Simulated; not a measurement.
**Cs2B3: from a guess to a relaxed structure**

Aim: relax a trial structure of Cs2B3 and see where it ends.

Computed with an electronic-structure code (DFT PBE, scalar-relativistic, plane waves, PAW, unless a step's input says otherwise).

### 1 The structure to begin with

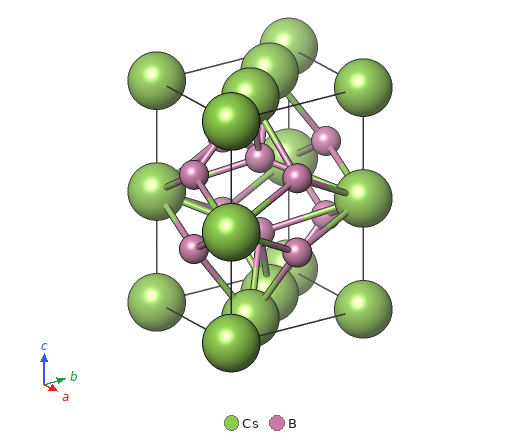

The starting structure, seen slightly off an axis (caesium green, boron pink). Atoms on the faces are drawn again on the opposite ones.

Structure file:

```xyz
10
Lattice="6.1036 0.0000 0.0000 -3.0518 5.2859 0.0000 0.0000 0.0000 6.6108" Properties=species:S:1:pos:R:3 pbc="T T T"
Cs    0.0000    3.5239    0.0000
Cs    3.0518    1.7620    0.0000
Cs    0.0000    0.0000    3.3054
Cs    0.0000    0.0000    0.0000
B     3.0518    0.0000    4.4126
B    -1.5259    2.6429    4.4126
B     1.5259    2.6429    4.4126
B    -1.5259    2.6429    2.1982
B     3.0518    0.0000    2.1982
B     1.5259    2.6429    2.1982
```

A structure generator made this guess: random cell by space group and Wyckoff sites (P6/mmm, No. 191). The dimensions are guesses.

### 2 A first look at the guess

input.yaml reads:

```yaml
crystal:
  lattice:
    - [6.10361402, 0.0, 0.0]
    - [-3.05180701, 5.2858848, 0.0]
    - [0.0, 0.0, 6.61077399]
  atoms:
    - { symbol: Cs, position: [0.33333333, 0.66666667, 0.0] }
    - { symbol: Cs, position: [0.66666667, 0.33333333, 0.0] }
    - { symbol: Cs, position: [0.0, 0.0, 0.5] }
    - { symbol: Cs, position: [0.0, 0.0, 0.0] }
    - { symbol: B, position: [0.5, 0.0, 0.66748691] }
    - { symbol: B, position: [0.0, 0.5, 0.66748691] }
    - { symbol: B, position: [0.5, 0.5, 0.66748691] }
    - { symbol: B, position: [0.0, 0.5, 0.33251309] }
    - { symbol: B, position: [0.5, 0.0, 0.33251309] }
    - { symbol: B, position: [0.5, 0.5, 0.33251309] }
basis:
  ecutwfc: 420
kpoints:
  mp_grid: { grid: [3, 3, 4] }
hamiltonian:
  xc: pbe
scf:
  occupations: { method: gaussian, width: 0.1 }
  lower_state_search: "off"
output:
  forces: true
  stress: true
  eigenvalues: true
```

The run is started by

```bash
dft run input.yaml --threads 1 --pin off --max-ram 2560MiB --backend cpu --events-out ev --progress --plain --runs-dir out
```

Log, cut to the lines that bear on the results:

```text
Warning: RAYON_NUM_THREADS=1 ignored (pool sized by the plan → 1); use --threads N
[...]
Pseudopotentials: kind: paw
Pseudopotential: Cs, paw, valence charge 9, recommended cutoff 420 eV (normal), Cs.paw
Pseudopotential: B, paw, valence charge 3, recommended cutoff 420 eV (normal), B.paw
Functional definition: PBE
[...]
Crystal: 10 atoms, lattice volume = 213.283 Å³
Basis set: ecut = 420 eV, 4145 PW (Γ), exchange–correlation on 90×90×90 points (8 copies of the dense FFT grid, shifted against one another)
Bands: 37, of which v1, the nominal top of the filled ones, is band 27 counted from 1 (26 counted from 0)
Symmetry: 24 space group operations
Space group: P6/mmm (ITA 191), of the structure as read, at distance tolerance 6.0e-5 Å
[...]
Entropy (-TS):   -0.059484 eV (-5.948 meV/atom)
Fermi energy:    7.847850 eV
[...]
--- Forces (eV/Å), atoms counted from 1 ---
  atom   1  Cs    -0.00000000     0.00000000     0.00000000
  atom   2  Cs     0.00000000    -0.00000000     0.00000000
  atom   3  Cs     0.00000000     0.00000000     0.00000000
  atom   4  Cs    -0.00000000    -0.00000000     0.00000000
  atom   5  B     -0.00000000     0.00000000    -3.52649674
  atom   6  B      0.00000000     0.00000000    -3.52649674
  atom   7  B      0.00000000    -0.00000000    -3.52649674
  atom   8  B      0.00000000     0.00000000     3.52649674
[...]
--- Stress (GPa, compression-positive) ---
        5.723424       0.000000       0.000000
        0.000000       5.723424       0.000000
        0.000000       0.000000       2.819201
  P = ⅓ Tr σ = 4.7553 GPa (47.553 kbar)
--- Band table (eV; the first three rows and the last of 9) ---
[...]
```

It took 14 s on 1 thread of Intel Xeon at 2.50GHz (Skylake/Cascade Lake), shared host; peak memory 0.46 GiB.

The probe gives pressure 4.8 GPa, largest force 3.53 eV/Å, gap on this mesh none (metal). A guess like this is first relaxed loosely on the coarse mesh.

(Continued in part 2 of 3.)
